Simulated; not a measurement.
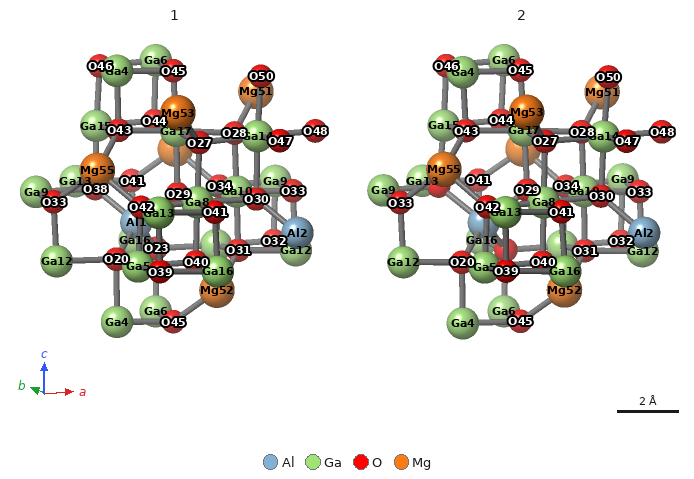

Two geometries of a defect cell of composition Al2Ga16O32Mg6, drawn at one scale. One is the start of a relaxation, the other its converged end. The picture is a ball-and-stick view of the atoms within 5.0 Å of the atom that moves most (axes of the cell of the calculation (origin shifted)), seen slightly off an axis.

The calculation used an electronic-structure code, DFT, PBEsol, PAW, plane waves. (plane-wave cutoff 420 eV; k-point mesh 1 × 1 × 1; mesh shifted by (0.25, 0.25, 0.25); no spin polarisation; atoms relaxed in a fixed cell; force threshold 0.03 eV/Å; at most 80 steps)

**Which geometry has the lower energy?**

Structure 1 is the relaxed one. Over 4 geometry steps the energy falls by 1.788 eV per cell of the calculation. The largest force component goes from 1.7 to 0.019 eV/Å. The largest moves, 0.16 Å, are those of O atoms. Largest moves by element: O 0.16 Å, Mg 0.08 Å, Ga 0.06 Å, Al 0.05 Å. The cell doesn't change. Some distances before and after: Al–O 1.988 → 1.835 Å, Ga–O 1.948 → 2.078 Å, Ga–O 1.982 → 2.095 Å, Al–O 1.930 → 1.835 Å. Bond angles that change, for instance: Ga–O–Ga 97.2° → 91.3°, Al–O–Ga 119.0° → 124.6°, Ga–O–Mg 124.7° → 119.6°. Cost: 5.3 s on 1 × NVIDIA GB300 Max-Q with 8 threads of Arm Neoverse-V2, peak memory 1.8 GiB.

Limits of the set-up: the periodic images lie only 8.4 Å apart, so the values are limited by the cell's size.
